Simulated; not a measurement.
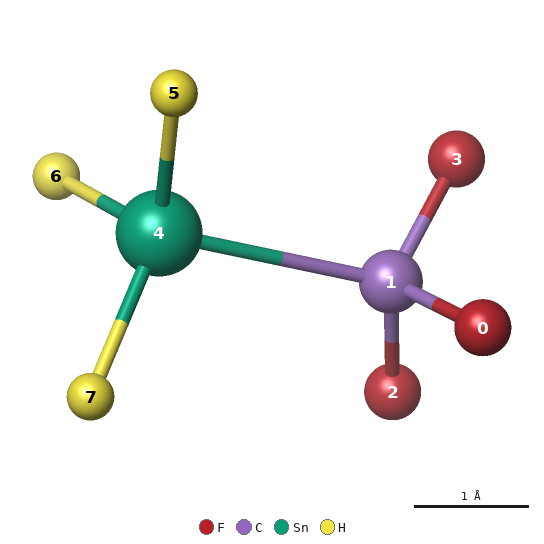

The structure as it stands in the input. Atoms are numbered from 0, in the order of the input.

Input file:

```yaml
crystal:
  periodic: [false, false, false]
  atoms:
    - {symbol: F, position_ang: [0.798966, -1.026055, 1.564398]}
    - {symbol: C, position_ang: [0.805526, -0.719998, 0.254938]}
    - {symbol: F, position_ang: [0.684396, -1.879965, -0.414536]}
    - {symbol: F, position_ang: [2.029565, -0.237839, -0.023988]}
    - {symbol: Sn, position_ang: [-0.787861, 0.710299, -0.270523]}
    - {symbol: H, position_ang: [-0.512642, 2.116334, 0.643121]}
    - {symbol: H, position_ang: [-0.659276, 1.004935, -1.939095]}
    - {symbol: H, position_ang: [-2.266574, -0.024910, 0.129886]}
basis:
  gaussian: {orbitals: def2-SVP}
hamiltonian: {xc: {name: revPBE}}
md: {timestep: 1 fs, n_steps: 20, ensemble: nve, temperature: 1500, initial_velocities: maxwell_boltzmann, seed: 999}
```

It was started with:

```sh
dft run in.yaml --threads 4 --pin off --events-out ev --progress --plain --max-ram 10444MiB
```

What the program printed (its end):

```
mean field -15057.35575490 eV, -553.3476177502 hartree, gradient 1.6e-5 eV, S^2 0.000000; 0 other end points of the search recorded, 0 dependent functions left out
the calculation of the forces begins
reference -15057.35579939 eV, -553.3476193851 hartree; 29, 29 occupied and 68, 68 virtual orbitals, 1067 factors
md step    19: t =    19.00 fs  T =   752.0 K  F+E_penalty+E_count = -15057.35575490 eV  E_kin = 0.583225 eV  conserved = -15056.77252947 eV  (28 SCF iters)
these checks for a lower state are left out or cut short: starts, cluster_reference, orbital_swaps, neighbouring_geometries, increment
1067 factors; their error is unknown
mean field -15057.26007426 eV, -553.3441015518 hartree, gradient 1.5e-5 eV, S^2 0.000000; 0 other end points of the search recorded, 0 dependent functions left out
the calculation of the forces begins
reference -15057.26011876 eV, -553.3441031870 hartree; 29, 29 occupied and 68, 68 virtual orbitals, 1067 factors
1067 factors; their error is unknown
mean field -15057.26007426 eV, -553.3441015518 hartree, gradient 1.5e-5 eV, S^2 0.000000; 1 other end points of the search recorded, 0 dependent functions left out
the calculation of the forces begins
reference -15057.26011876 eV, -553.3441031870 hartree; 29, 29 occupied and 68, 68 virtual orbitals, 1067 factors
md step    20: t =    20.00 fs  T =   633.7 K  F+E_penalty+E_count = -15057.26007426 eV  E_kin = 0.491495 eV  conserved = -15056.76857888 eV  (27 SCF iters)
Total energy: -15057.26011876 eV, -553.3441031870 hartree
Atom 0 at     0.868662    -1.028218     1.671436 Å, force    -0.704785    -0.042719    -1.592969 eV/Å
Atom 1 at     0.710531    -0.682234     0.334886 Å, force     2.581358    -2.615859    -0.539994 eV/Å
Atom 2 at     0.607627    -1.865330    -0.524583 Å, force     0.050056     1.319364     1.871611 eV/Å
Atom 3 at     1.944656    -0.141851    -0.023941 Å, force    -0.869673    -0.151438     0.214766 eV/Å
Atom 4 at    -0.764407     0.686229    -0.276047 Å, force    -2.209909    -0.004565    -0.195227 eV/Å
Atom 5 at    -0.137441     1.948220     0.500556 Å, force     0.435111     1.719498     1.123119 eV/Å
Atom 6 at    -0.727411     1.107360    -1.872992 Å, force     0.313643    -0.061080    -1.178613 eV/Å
Atom 7 at    -2.470194     0.381199    -0.039950 Å, force     0.404200    -0.163201     0.297307 eV/Å
Dipole moment:    -0.313487     0.240030    -0.025738 e Å
```

The calculation finished and met its thresholds.

Cost: the calculation behind this (8 atoms in its input) took 19 s on 4 threads of Arm Neoverse V1. The host was shared, so the time is rough. The program was a development build.
